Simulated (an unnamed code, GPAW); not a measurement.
# YN (001), 3 units in an electric field

How does YN (001), 3 units screen a perpendicular field?

Calculated with GPAW 26.7.0 and the unnamed code; unnamed-code plane waves; layer without images along its normal, relaxation of atoms and in-plane cell, in the first sound run; inputs show where later runs differ.

### Step 1. The starting structure

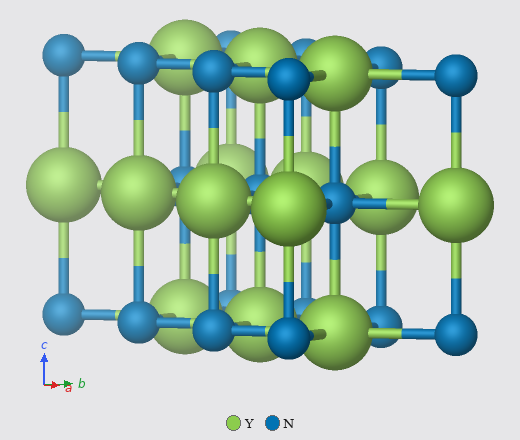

The starting structure, seen from the side, with the c axis up (yttrium green, nitrogen blue). 3×1×1 cells are drawn. Some periodic images of atoms are drawn too.

The cell holds 6 atoms: 3 Y and 3 N. Its edges and angles: a = 3.451 Å, b = 3.451 Å, c = 18.880 Å, α = 90.0°, β = 90.0°, γ = 90.0°. It derives from YN (rocksalt YN). Vacuum lies along c.

As a file:

```cif
data_structure
_symmetry_space_group_name_H-M 'P 1'
_symmetry_Int_Tables_number 1
_cell_length_a 3.4507
_cell_length_b 3.4507
_cell_length_c 18.8800
_cell_angle_alpha 90.000
_cell_angle_beta 90.000
_cell_angle_gamma 90.000
_cell_volume 224.81
loop_
_atom_site_label
_atom_site_type_symbol
_atom_site_fract_x
_atom_site_fract_y
_atom_site_fract_z
_atom_site_occupancy
Y1 Y 0.50000 0.50000 0.37076 1
N2 N 0.00000 0.00000 0.37076 1
Y3 Y 0.00000 0.00000 0.50000 1
N4 N 0.50000 0.50000 0.50000 1
Y5 Y 0.50000 0.50000 0.62924 1
N6 N 0.00000 0.00000 0.62924 1
```

### Step 2. Relaxing the atoms

Forces are removed first; all later runs use this geometry.

input.yaml reads:

```yaml
crystal:
  lattice:
    - [3.45068109, 0.0, 0.0]
    - [0.0, 3.45068109, 0.0]
    - [0.0, 0.0, 18.88]
  atoms:
    - { symbol: "Y", position: [0.5, 0.5, 0.3707627119] }
    - { symbol: "N", position: [0.0, 0.0, 0.3707627119] }
    - { symbol: "Y", position: [0.0, 0.0, 0.5] }
    - { symbol: "N", position: [0.5, 0.5, 0.5] }
    - { symbol: "Y", position: [0.5, 0.5, 0.6292372881] }
    - { symbol: "N", position: [0.0, 0.0, 0.6292372881] }
  periodic: [true, true, false]
kpoints:
  mp_grid: { grid: [8, 8, 1] }
hamiltonian:
  xc: pbe
scf:
  occupations: { method: fermi_dirac, width: 0.05 }
relax:
  f_tol: 0.01
  max_steps: 90
  cell: {}
```

Run with:

```sh
dft run input.yaml --threads 4 --pin off --max-ram 8192MiB --backend cpu --events-out ev --progress --plain --runs-dir out
```

Numbers of over 12 decimals in the logs are rounded to 6 here.

Log:

```text
Warning: crystal.periodic: the lattice vector that does not repeat stood 0.000° off the slab's normal, 18.880 Å along it as the deck builds it. The run solves the slab on a vector along the normal, 33.560 Å long, with every atom where it was (on the deck's vector they left 14.00 Å outside them, and the widest stretch free of ions among them is 2.44 Å). A fractional position that the run reports is one of the run's ce [...]
crystal.periodic: the lattice vector that does not repeat stood 0.000° off the slab's normal, 18.880 Å along it as the deck builds it. The run solves the slab on a vector along the normal, 33.560 Å long, with every atom where it was (on the deck's vector they left 14.00 Å outside them, and the widest stretch free of ions among them is 2.44 Å). A fractional position that the run reports is one of the run's cell, which [...]
Engine: dft, x86_64-unknown-linux-gnu
Pseudopotentials: kind: paw
Pseudopotential: Y, paw, valence charge 11, recommended cutoff 420 eV (normal), Y.paw
Pseudopotential: N, paw, valence charge 5, recommended cutoff 420 eV (normal), N.paw
Functional definition: PBE
  parameter kappa = 0.804
  parameter beta = 0.066725
  exchange = pbe_x(kappa = kappa, mu = beta*pi^2/3)
  correlation = pbe_c(beta = beta)
Crystal: 6 atoms, lattice volume = 399.606 Å³
Basis set: ecut = 420 eV, 7765 PW (Γ), exchange–correlation on 48×48×450 points (8 copies of the dense FFT grid, shifted against one another)
Bands: 30, of which v1, the nominal top of the filled ones, is band 24 counted from 1 (23 counted from 0)
Symmetry: 16 space group operations
Space group: P4/mmm (ITA 123), of the structure as read, at distance tolerance 7.4e-5 Å
k-points: 15 of 64
Non-local potential: Y, projectors of the file, l = 0: 3, l = 1: 2, l = 2: 2, l = 3: 1
Non-local potential: N, projectors of the file, l = 0: 2, l = 1: 2, l = 2: 1
PAW form: soft (Blöchl's): semilocal exchange-correlation on the pseudo side does not see the compensation charge
PAW one-centre angular grid: Y, 590 points (default); XC on 64 Gauss nodes
PAW one-centre angular grid: N, 110 points (default); XC on 64 Gauss nodes
Initial density: superposition of atomic densities (neutral atoms: chi_scale 0, normalization atom), corrected by the library's trained network
Initial wavefunctions: pseudopotential atomic-orbital guess
Functional: x = pbe(κ = 0.804, μ = 0.219515), c = pbe(β = 0.066725)
SCF iter   1: F=—  HF=-12706.726997 eV  |F-HF|=—  |Δ(HF+E_count)|=         —  Δρ=1.09e-3  dr2=1.39e-2  ethr=1.77e-3  ⟨swp⟩=13.3  Hψ=3116  notcnv=0
preconditioner: auto → Resta (q_TF=auto, 1.916 Å⁻¹)  ε∞=1.7  [insulator: Δε(μ)=0.357 eV  Ē_g=14.840 eV  σ=0.050 eV  W_gap=0.94  n_scr=48 (ndim 8)  ℏωp=12.0 eV  f_vac=0.727  D(μ)=0.05/eV (n_scr^D=0)  ε∞_Penn≈1.7  vacuum switching on, ρ_ref=1.6e-2 e/Å³]
SCF iter   2: F=—  HF=-12706.727936 eV  |F-HF|=—  |Δ(HF+E_count)|=   9.40e-4  Δρ=8.11e-4  dr2=5.31e-3  ethr=2.89e-5  ⟨swp⟩=3.2  Hψ=1181  notcnv=0  defer=17
SCF iter   3: F=—  HF=-12706.727323 eV  |F-HF|=—  |Δ(HF+E_count)|=   6.13e-4  Δρ=3.20e-4  dr2=3.54e-4  ethr=1.11e-5  ⟨swp⟩=3.3  Hψ=792  notcnv=0  defer=17
SCF iter   4: F=—  HF=-12706.727539 eV  |F-HF|=—  |Δ(HF+E_count)|=   2.16e-4  Δρ=1.70e-4  dr2=1.15e-4  ethr=7.38e-7  ⟨swp⟩=3.1  Hψ=842  notcnv=0  defer=17
SCF iter   5: F=—  HF=-12706.727631 eV  |F-HF|=—  |Δ(HF+E_count)|=   9.15e-5  Δρ=3.74e-5  dr2=5.18e-6  ethr=2.41e-7  ⟨swp⟩=2.6  Hψ=748  notcnv=0  defer=17
SCF iter   6: F=—  HF=-12706.727626 eV  |F-HF|=—  |Δ(HF+E_count)|=   4.89e-6  Δρ=1.70e-5  dr2=1.42e-6  ethr=1.08e-8  ⟨swp⟩=3.1  Hψ=928  notcnv=0  defer=15
SCF iter   7: F=—  HF=-12706.727626 eV  |F-HF|=—  |Δ(HF+E_count)|=   4.24e-7  Δρ=1.06e-5  dr2=6.46e-7  ethr=2.96e-9  ⟨swp⟩=3.0  Hψ=733  notcnv=0  defer=15
SCF iter   8: F=-12706.727626 eV  HF=-12706.727626 eV  |F-HF|=5.72e-8  |Δ(HF+E_count)|=   1.30e-8  Δρ=2.28e-6  dr2=1.60e-8  ethr=2.08e-10  ⟨swp⟩=4.9  Hψ=2297  notcnv=0
SCF 1 converged in 8 iterations: F = -12706.727626 eV  dr2 = 1.60e-8
  greatest PAW one-centre occupation: 0.993 electrons in one spin orbital (limit 2), on the Y atom at site 2 (counted from 0), in its partial waves of l = 0
relax step   1: F+E_penalty+E_count = -12706.72762617 eV  Δ(F+E_penalty+E_count) = +0.000e0 eV  max|allowed force component| = 4.284e-1 eV/Å  Δτ_max = 0.0000 Å  P = -4.414 N/m  Ω = 399.606 Å³  fix = [c, alpha, beta]  reactions: c +0.000 N/m  (8 SCF iters, dr2 threshold 1.00e-7 eV, accepted)
Crystal: 6 atoms, lattice volume = 383.104 Å³
Basis set: ecut = 420 eV, 7521 PW (Γ), exchange–correlation on 48×48×450 points (8 copies of the dense FFT grid, shifted against one another)
Initial density: handed on by an earlier stage of this run
Initial wavefunctions: those handed on with the density
iter 1 solved again at ethr=1.68e-3 eV; its pass at ethr=3.10e-3 eV (dr2=8.06e-1 eV) is discarded
SCF iter   1: F=—  HF=-12706.923829 eV  |F-HF|=—  |Δ(HF+E_count)|=         —  Δρ=7.67e-3  dr2=8.32e-1  ethr=1.68e-3  ⟨swp⟩=2.0  Hψ=3187  notcnv=0
preconditioner: auto → Resta (q_TF=auto, 1.930 Å⁻¹)  ε∞=1.7  [insulator: Δε(μ)=0.315 eV  Ē_g=15.151 eV  σ=0.050 eV  W_gap=0.91  n_scr=40 (ndim 8)  ℏωp=12.3 eV  f_vac=0.731  D(μ)=0.07/eV (n_scr^D=0)  ε∞_Penn≈1.7  vacuum switching on, ρ_ref=1.7e-2 e/Å³]
SCF iter   2: F=—  HF=-12706.818300 eV  |F-HF|=—  |Δ(HF+E_count)|=   1.06e-1  Δρ=6.21e-3  dr2=4.09e-1  ethr=1.68e-3  ⟨swp⟩=4.4  Hψ=1286  notcnv=0  defer=13
preconditioner: auto → LDOS  [insulator: Δε(μ)=0.242 eV  Ē_g=14.655 eV  σ=0.050 eV  W_gap=0.83  n_scr=40 (ndim 8)  ℏωp=12.3 eV  f_vac=0.733  D(μ)=0.13/eV (n_scr^D=2)  ε∞_Penn≈1.7  β→1.0]
SCF iter   3: F=—  HF=-12706.747018 eV  |F-HF|=—  |Δ(HF+E_count)|=   7.13e-2  Δρ=2.15e-3  dr2=2.16e-2  ethr=8.52e-4  ⟨swp⟩=3.7  Hψ=1018  notcnv=0  defer=18
SCF iter   4: F=—  HF=-12706.744772 eV  |F-HF|=—  |Δ(HF+E_count)|=   2.25e-3  Δρ=9.85e-4  dr2=7.17e-3  ethr=4.49e-5  ⟨swp⟩=2.9  Hψ=953  notcnv=0  defer=18
SCF iter   5: F=—  HF=-12706.743280 eV  |F-HF|=—  |Δ(HF+E_count)|=   1.49e-3  Δρ=2.96e-4  dr2=2.50e-4  ethr=1.49e-5  ⟨swp⟩=2.9  Hψ=712  notcnv=0  defer=18
SCF iter   6: F=—  HF=-12706.743391 eV  |F-HF|=—  |Δ(HF+E_count)|=   1.11e-4  Δρ=1.96e-4  dr2=1.63e-4  ethr=5.21e-7  ⟨swp⟩=3.0  Hψ=974  notcnv=0  defer=18
SCF iter   7: F=—  HF=-12706.743375 eV  |F-HF|=—  |Δ(HF+E_count)|=   1.59e-5  Δρ=4.59e-5  dr2=9.84e-6  ethr=3.40e-7  ⟨swp⟩=2.7  Hψ=684  notcnv=0  defer=18
SCF iter   8: F=—  HF=-12706.743372 eV  |F-HF|=—  |Δ(HF+E_count)|=   3.02e-6  Δρ=1.72e-5  dr2=9.59e-7  ethr=2.05e-8  ⟨swp⟩=2.9  Hψ=890  notcnv=0  defer=18
SCF iter   9: F=-12706.743372 eV  HF=-12706.743372 eV  |F-HF|=7.88e-8  |Δ(HF+E_count)|=   1.50e-7  Δρ=5.47e-6  dr2=1.22e-7  ethr=1.25e-9  ⟨swp⟩=6.7  Hψ=2088  notcnv=0
SCF 2 converged in 9 iterations: F = -12706.743372 eV  dr2 = 1.22e-7
relax step   2: F+E_penalty+E_count = -12706.74337213 eV  Δ(F+E_penalty+E_count) = -1.575e-2 eV  max|allowed force component| = 4.971e-1 eV/Å  Δτ_max = 0.1172 Å  P = +4.187 N/m  Ω = 383.104 Å³  energy of the carried Pulay correction = +6.692e-3 eV  fix = [c, alpha, beta]  reactions: c +0.000 N/m  (9 SCF iters, dr2 threshold 6.00e-7 eV, accepted)
Crystal: 6 atoms, lattice volume = 391.024 Å³
Basis set: ecut = 420 eV, 7629 PW (Γ), exchange–correlation on 48×48×450 points (8 copies of the dense FFT grid, shifted against one another)
iter 1 solved again at ethr=5.38e-4 eV; its pass at ethr=3.10e-3 eV (dr2=2.58e-1 eV) is discarded
SCF iter   1: F=—  HF=-12706.848462 eV  |F-HF|=—  |Δ(HF+E_count)|=         —  Δρ=3.91e-3  dr2=2.57e-1  ethr=5.38e-4  ⟨swp⟩=2.0  Hψ=3022  notcnv=0
preconditioner: auto → Resta (q_TF=auto, 1.923 Å⁻¹)  ε∞=1.7  [insulator: Δε(μ)=0.372 eV  Ē_g=14.710 eV  σ=0.050 eV  W_gap=0.95  n_scr=40 (ndim 8)  ℏωp=12.2 eV  f_vac=0.728  D(μ)=0.04/eV (n_scr^D=0)  ε∞_Penn≈1.7  vacuum switching on, ρ_ref=1.6e-2 e/Å³]
SCF iter   2: F=—  HF=-12706.819531 eV  |F-HF|=—  |Δ(HF+E_count)|=   2.89e-2  Δρ=2.90e-3  dr2=1.16e-1  ethr=5.36e-4  ⟨swp⟩=4.4  Hψ=1168  notcnv=0  defer=10
preconditioner: auto → LDOS  [insulator: Δε(μ)=0.283 eV  Ē_g=14.974 eV  σ=0.050 eV  W_gap=0.88  n_scr=40 (ndim 8)  ℏωp=12.2 eV  f_vac=0.727  D(μ)=0.09/eV (n_scr^D=2)  ε∞_Penn≈1.7  β→1.0]
SCF iter   3: F=—  HF=-12706.799050 eV  |F-HF|=—  |Δ(HF+E_count)|=   2.05e-2  Δρ=1.59e-3  dr2=1.28e-2  ethr=2.41e-4  ⟨swp⟩=3.9  Hψ=1026  notcnv=0  defer=19
SCF iter   4: F=—  HF=-12706.796884 eV  |F-HF|=—  |Δ(HF+E_count)|=   2.17e-3  Δρ=5.05e-4  dr2=1.26e-3  ethr=2.66e-5  ⟨swp⟩=2.8  Hψ=809  notcnv=0  defer=20
SCF iter   5: F=—  HF=-12706.796654 eV  |F-HF|=—  |Δ(HF+E_count)|=   2.30e-4  Δρ=1.50e-4  dr2=6.96e-5  ethr=2.62e-6  ⟨swp⟩=2.9  Hψ=733  notcnv=0  defer=20
SCF iter   6: F=—  HF=-12706.796733 eV  |F-HF|=—  |Δ(HF+E_count)|=   7.90e-5  Δρ=1.38e-4  dr2=1.04e-4  ethr=1.45e-7  ⟨swp⟩=3.0  Hψ=892  notcnv=0  defer=20
SCF iter   7: F=—  HF=-12706.796716 eV  |F-HF|=—  |Δ(HF+E_count)|=   1.71e-5  Δρ=1.96e-5  dr2=1.72e-6  ethr=1.45e-7  ⟨swp⟩=2.7  Hψ=654  notcnv=0  defer=20
SCF iter   8: F=-12706.796715 eV  HF=-12706.796715 eV  |F-HF|=8.77e-8  |Δ(HF+E_count)|=   6.44e-7  Δρ=7.82e-6  dr2=2.11e-7  ethr=1.25e-9  ⟨swp⟩=6.7  Hψ=2136  notcnv=0
SCF 3 converged in 8 iterations: F = -12706.796715 eV  dr2 = 2.11e-7
relax step   3: F+E_penalty+E_count = -12706.79671483 eV  Δ(F+E_penalty+E_count) = -5.334e-2 eV  max|allowed force component| = 4.676e-2 eV/Å  Δτ_max = 0.0619 Å  P = -0.185 N/m  Ω = 391.024 Å³  energy of the carried Pulay correction = +3.445e-3 eV  fix = [c, alpha, beta]  reactions: c +0.000 N/m  (8 SCF iters, dr2 threshold 6.00e-7 eV, accepted)
[...]
relax step   4: F+E_penalty+E_count = -12706.79712370 eV  Δ(F+E_penalty+E_count) = -4.089e-4 eV  max|allowed force component| = 1.327e-2 eV/Å  Δτ_max = 0.0049 Å  P = -0.023 N/m  Ω = 390.692 Å³  energy of the carried Pulay correction = +3.580e-3 eV  fix = [c, alpha, beta]  reactions: c +0.000 N/m  (7 SCF iters, dr2 threshold 1.37e-7 eV, accepted)
[...]
relax step   5: F+E_penalty+E_count = -12706.79715249 eV  Δ(F+E_penalty+E_count) = -2.879e-5 eV  max|allowed force component| = 1.996e-3 eV/Å  Δτ_max = 0.0010 Å  P = +0.011 N/m  Ω = 390.657 Å³  energy of the carried Pulay correction = +3.594e-3 eV  fix = [c, alpha, beta]  reactions: c +0.000 N/m  (6 SCF iters, dr2 threshold 1.10e-8 eV, accepted)
Initial wavefunctions: pseudopotential atomic-orbital guess (no wavefunctions were taken with the density)
iter 1 solved again at ethr=1.89e-7 eV; its pass at ethr=3.10e-3 eV (dr2=9.09e-5 eV) is discarded
SCF iter   1: F=—  HF=-12706.793986 eV  |F-HF|=—  |Δ(HF+E_count)|=         —  Δρ=4.47e-5  dr2=1.21e-6  ethr=1.89e-7  ⟨swp⟩=6.1  Hψ=5135  notcnv=0
preconditioner: auto → Resta (q_TF=auto, 1.924 Å⁻¹)  ε∞=1.7  [insulator: Δε(μ)=0.338 eV  Ē_g=14.872 eV  σ=0.050 eV  W_gap=0.93  n_scr=40 (ndim 8)  ℏωp=12.2 eV  f_vac=0.728  D(μ)=0.06/eV (n_scr^D=0)  ε∞_Penn≈1.7  vacuum switching on, ρ_ref=1.6e-2 e/Å³]
SCF iter   2: F=—  HF=-12706.794053 eV  |F-HF|=—  |Δ(HF+E_count)|=   6.70e-5  Δρ=2.37e-5  dr2=7.91e-7  ethr=2.52e-9  ⟨swp⟩=3.4  Hψ=1054  notcnv=0
SCF iter   3: F=—  HF=-12706.794053 eV  |F-HF|=—  |Δ(HF+E_count)|=   7.88e-7  Δρ=1.38e-5  dr2=2.88e-7  ethr=1.65e-9  ⟨swp⟩=2.3  Hψ=661  notcnv=0
SCF iter   4: F=—  HF=-12706.794054 eV  |F-HF|=—  |Δ(HF+E_count)|=   2.90e-7  Δρ=1.49e-6  dr2=5.44e-9  ethr=6.01e-10  ⟨swp⟩=2.9  Hψ=745  notcnv=0
SCF iter   5: F=—  HF=-12706.794054 eV  |F-HF|=—  |Δ(HF+E_count)|=   1.66e-9  Δρ=7.53e-7  dr2=1.07e-9  ethr=1.13e-11  ⟨swp⟩=3.1  Hψ=933  notcnv=0
SCF iter   6: F=—  HF=-12706.794054 eV  |F-HF|=—  |Δ(HF+E_count)|=  9.04e-10  Δρ=3.44e-7  dr2=9.96e-10  ethr=2.22e-12  ⟨swp⟩=3.3  Hψ=980  notcnv=0
SCF iter   7: F=-12706.794054 eV  HF=-12706.794054 eV  |F-HF|=2.67e-10  |Δ(HF+E_count)|=  3.46e-11  Δρ=9.29e-8  dr2=2.53e-11  ethr=1.00e-12  ⟨swp⟩=8.2  Hψ=3185  notcnv=0
SCF 6 converged in 7 iterations: F = -12706.794054 eV  dr2 = 2.53e-11
relax step   6: F+E_penalty+E_count = -12706.79405377 eV  Δ(F+E_penalty+E_count) = +3.099e-3 eV  max|allowed force component| = 2.074e-3 eV/Å  Δτ_max = 0.0000 Å  P = -0.044 N/m  Ω = 390.657 Å³  fix = [c, alpha, beta]  reactions: c +0.000 N/m  stress off target by 4.43e-2 N/m on what of the cell is left free  SCF on the basis re-selected at this cell (its energy is not comparable with the rows above)  (7 SCF iters)
basis re-selected at this cell: Δ(F+E_penalty+E_count) = +3.099e-3 eV, ΔP = -0.055 N/m vs the last step (what re-selecting the basis moved, of the pressure what is left beyond the Pulay correction that the steps carried, after the strain that the cell walked since its last selection, with what the two solves' SCF thresholds leave and, on support functions, any second-order correction that the steps lacked; it is no m [...]
SCF converged after 7 iterations
Free energy (F): -12706.794054 eV
Harris-Foulkes:  -12706.794054 eV  (|F-HF|=2.67e-10)
Internal energy: -12706.793410 eV  (E = F + TS)
E sigma→0 (E₀):  -12706.793732 eV
Entropy (-TS):   -0.000644 eV (-0.107 meV/atom)
Fermi energy:    -2.841845 eV
--- Per-component energies (eV) ---
  E_band       = -876.347329
  E_kinetic    = 1309.745078
  E_local      = -110590.523490  (includes V_loc(G=0)·N_el)
  E_nonlocal   = 284.733546
  E_hartree    = 54584.096488
  E_xc         = -705.575405
  E_vxc        = -833.300285  (∫ρ·V_xc dr)
  E_paw        = -8856.340388  (= ΣΔE_a)
  E_vpaw       = -215.195959  (= ΣTr[D̂ρ^β])
  E_aug_tail   = 0.000291  (compensation charges beyond the density's cutoff)
  E_ewald      = 51267.070469
  E_smearing   = -0.000644  (= −TS)
  E_closure    = 0.000000  (closes the sum)
  Σ components = -12706.794054   (vs F -12706.794054, Δ=0.00e0)
--- Forces (eV/Å), atoms counted from 1 ---
  atom   1  Y      0.00000000     0.00000000     0.00207414
  atom   2  N      0.00000000     0.00000000     0.00065270
  atom   3  Y      0.00000000    -0.00000000     0.00000000
  atom   4  N      0.00000000     0.00000000     0.00000000
  atom   5  Y     -0.00000000     0.00000000    -0.00207414
  atom   6  N      0.00000000     0.00000000    -0.00065270
  max |Σ_I F_I| component: 2.17e-19 eV/Å
--- 2D stress c σ (N/m, compression-positive) ---
       -0.044278       0.000000       0.000000
        0.000000      -0.044278       0.000000
        0.000000       0.000000       0.000000
  P = ½ c Tr σ = -0.0443 N/m
--- Relaxed structure (5 steps of the walk, 5 accepted, 1 SCFs on fresh bases) ---
  F+E_penalty+E_count = -12706.79405377 eV   max|allowed force component| = 2.074e-3 eV/Å   (the final SCF, on the basis selected at the relaxed cell)
  cell:  # Å, volume = 390.6569 Å³
    - [3.411825, 0, 0.0]
    - [0, 3.411825, 0.0]
    - [0.0, 0.0, 33.560000]
  atoms:
    - { symbol: Y, position: [0.5, 0.5, 0.209374] }
    - { symbol: N, position: [0, 0, 0.210379] }
    - { symbol: Y, position: [0, 0, 0.281287] }
    - { symbol: N, position: [0.5, 0.5, 0.281287] }
    - { symbol: Y, position: [0.5, 0.5, 0.353200] }
    - { symbol: N, position: [0, 0, 0.352195] }
```

It took 12 s on 4 threads of Intel Xeon 6975P-C (Granite Rapids), shared host; peak memory 0.82 GiB.

Relaxation path:

```
step  energy less that of the first step (eV)  largest force component (eV/Å)  volume (Å³)
   1                                   0.0000                          0.4284       399.61
   2                                  -0.0157                          0.4971       383.10
   3                                  -0.0691                          0.0468       391.02
   4                                  -0.0695                          0.0133       390.69
   5                                  -0.0695                          0.0020       390.66
  6*                                  -0.0664                          0.0021       390.66
```

Relaxation steps marked * repeat the geometry before them on a plane-wave basis chosen anew for their cell, so energy and pressure can jump there.

Forces are held to the 16 operations that the run works with; a distortion that breaks them can't arise in this run.

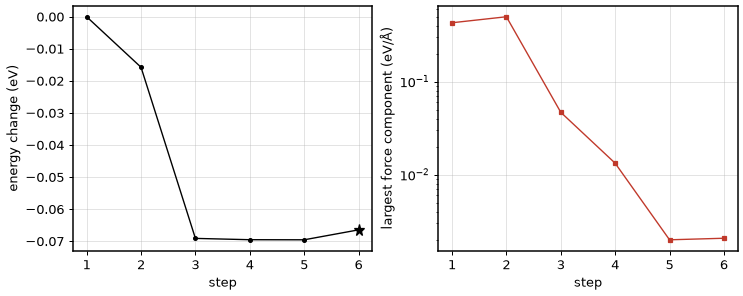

Energy and largest force along the relaxation. Stars mark steps on a basis chosen anew.

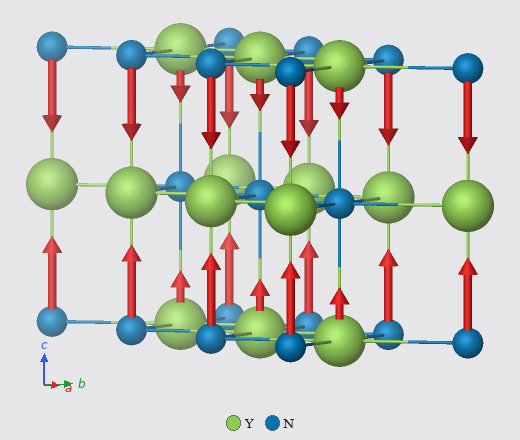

Displacements in the relaxation, exaggerated, measured against the changing cell; the longest in the cell stands for 0.06 Å. 3×1×1 cells are drawn. Some periodic images of atoms are drawn too.

```
cell as run  before  after  change
      a (Å)   3.451  3.412  -1.1 %
      b (Å)   3.451  3.412  -1.1 %
```

The atoms that moved most (Å, along periodic axes as changes of fractional coordinates times the final cell, across vacuum about the mean position):

```
atom     dx     dy      dz  length
  N6  0.000  0.000  -0.060   0.060
  N2  0.000  0.000   0.060   0.060
  Y5  0.000  0.000  -0.027   0.027
  Y1  0.000  0.000   0.027   0.027
```

Final coordinates:

```xyz
6
Lattice="3.4118 0.0000 0.0000 0.0000 3.4118 0.0000 0.0000 0.0000 33.5600" Properties=species:S:1:pos:R:3
Y     1.7059    1.7059    7.0266
N     0.0000    0.0000    7.0603
Y     0.0000    0.0000    9.4400
N     1.7059    1.7059    9.4400
Y     1.7059    1.7059   11.8534
N     0.0000    0.0000   11.8197
```

This step gave:

```yaml
free_energy: -12706.7941 eV
smearing_term_ts: 6.44e-4 eV
gap_by_band_count: 0.3379 eV
symmetry_operations: 16
```

The relaxation lowered the energy of the cell by 0.0664 eV.

[end of part 1 of 3]

[Logs are printed without paths, hosts, clocks, repeated set-up lines and the standing remarks that a program may print on its own settings, such as how far it seeks lower states.]

[Hosts, paths, dates, database ids (printed as entryN), source tags and the programs' standing remarks are cut or masked in the printed files.]
